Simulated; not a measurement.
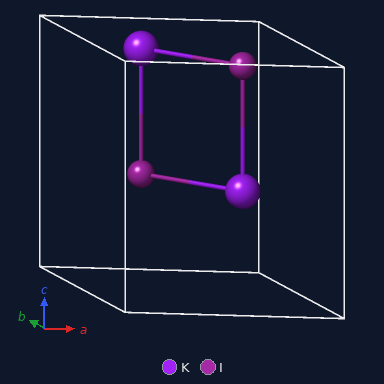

System: KI, space group P6_3/mmc (No. 194) (cell built by us, not taken from a database). The picture shows the cell.

The given structure:
```
CELL_PARAMETERS angstrom
6.03945 0.00000 0.00000
-3.01973 5.23032 0.00000
0.00000 0.00000 7.03912
ATOMIC_POSITIONS crystal
K 0.33333 0.66667 0.93750
K 0.66667 0.33333 0.43750
I 0.33333 0.66667 0.43750
I 0.66667 0.33333 0.93750
```

How it was computed, with an electronic-structure code: Born effective charges by linear response at the zone centre, in units of the proton charge, Cartesian axes of the given cell; DFT, PBE, plane waves, PAW. Level: PBE, no spin polarisation.

- periodic directions: 3
- potentials: PAW
- wave cutoff: 420 eV
- k mesh: 6×6×4

Describe the result: the mean Born effective charge of each atom. The cases: K 1; K 2; I 1; I 2.

All are equal in size, 1.07 e, and the charges add up to 0.00 e. K 1, K 2, I 1 and I 2 are equally anisotropic; for K 1: its diagonal components run from 1.01 to 1.19 e.

| atom | mean Born effective charge (e) | Born charge xx (e) | Born charge zz (e) |
| --- | --- | --- | --- |
| K 1 | 1.071 | 1.014 | 1.185 |
| K 2 | 1.071 | 1.014 | 1.185 |
| I 1 | −1.071 | −1.014 | −1.185 |
| I 2 | −1.071 | −1.014 | −1.185 |

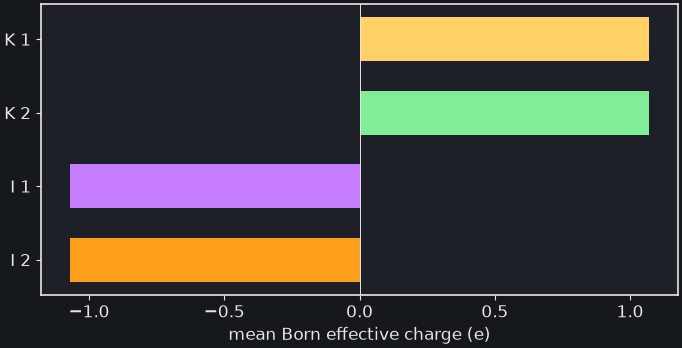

Run time: the run behind this (4 atoms in its input) took 2.2 min of wall time on 2 threads of Arm Neoverse V1, with a peak memory of 1.7 GiB. Command: `dft run input.yaml --threads 2 --pin off --max-ram 2211MiB --backend cpu --events-out ev --progress --plain --runs-dir out`. The host was shared with other jobs. The program was a development build.
